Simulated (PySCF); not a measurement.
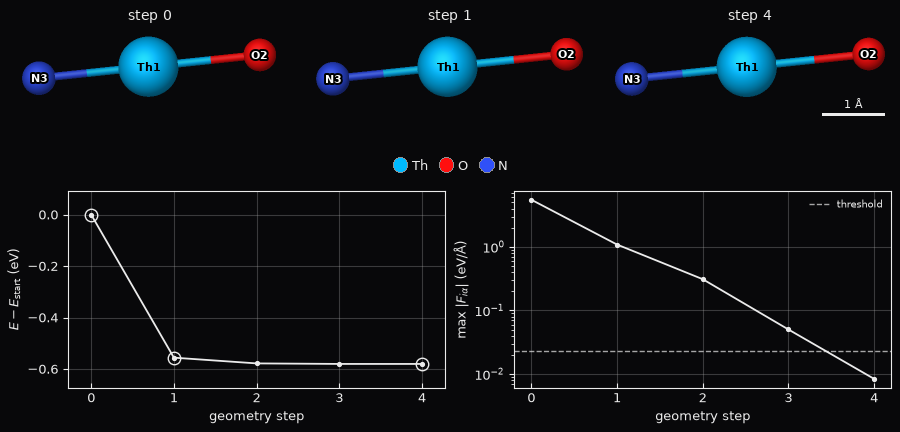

Frames of a relaxation of ThNO (charge −1), marked on the history of the run. Style: ball-and-stick. Shown from a free direction.

Level of theory: RKS PBE, Th Stuttgart RSC 1997 with ECP60, O def2-SVP, N def2-SVP; non-relativistic Hamiltonian with scalar-relativistic core potentials; density fitting in PySCF. (symmetry kept (C∞v))

### Describe the path.

The atom that moves furthest after the best rigid fit is O2 (0.14 Å). Largest moves by element: O 0.14 Å, N 0.12 Å, Th 0.03 Å. Among the contacts that change: Th1–O2 1.825 → 1.997 Å, Th1–N3 1.793 → 1.882 Å. The energy falls by 0.580 eV in 4 geometry steps. Largest force component: 5.5 eV/Å at the start, 0.0084 eV/Å at the end. From step 0 to 1: O2 moves most (0.11 Å), energy −0.556 eV. From step 1 to 4: O2 moves most (0.03 Å), energy −0.024 eV.

```json
{"step": "0", "E − E(0), eV": "0.0000", "largest force component, eV/Å": "5.5182"}
{"step": "1", "E − E(0), eV": "-0.5560", "largest force component, eV/Å": "1.0889"}
{"step": "2", "E − E(0), eV": "-0.5783", "largest force component, eV/Å": "0.3107"}
{"step": "3", "E − E(0), eV": "-0.5804", "largest force component, eV/Å": "0.0503"}
{"step": "4", "E − E(0), eV": "-0.5804", "largest force component, eV/Å": "0.0084"}
```

Limits of the set-up: the basis has no diffuse functions, which an anion needs.

Cost: the PySCF run behind this (3 atoms in its input) took 55 s of wall time on 2 threads of Arm Neoverse V2. The host was shared with other jobs.
